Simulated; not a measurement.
# Transmission over the surface Brillouin zone: Rh(111) with the stacking steps - - -

Electrons pass Rh(111) with the stacking steps - - - along the stacking direction (PBE). Each point is one wave vector in the plane, which is kept on the way through; one spin is counted, at the Fermi level. The mesh has 18 × 18 points. The atoms stand where they were built, without relaxation.

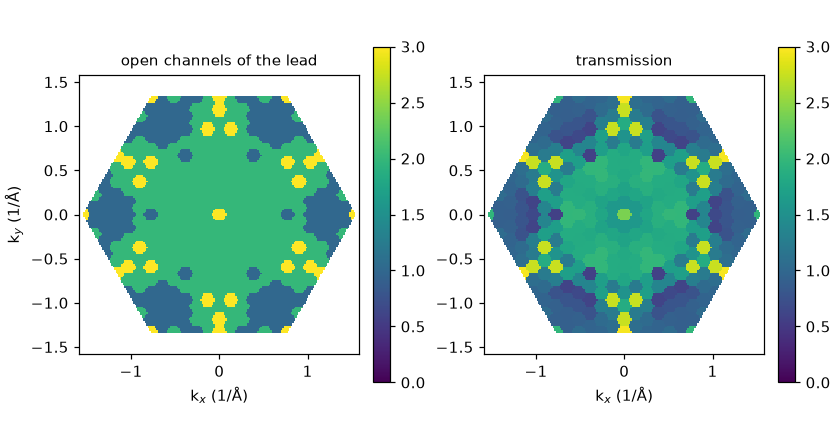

Averaged over the zone the lead offers 1.78 channels a cell and 1.4 pass, 80 %.

Values given without a source come from calculations.

Run time: 61 s on 4 threads of Arm Neoverse V1, shared host (SCF and transmission, PBE, Rh, 15 atoms, k-mesh 10×10×1, cutoff 420 eV).
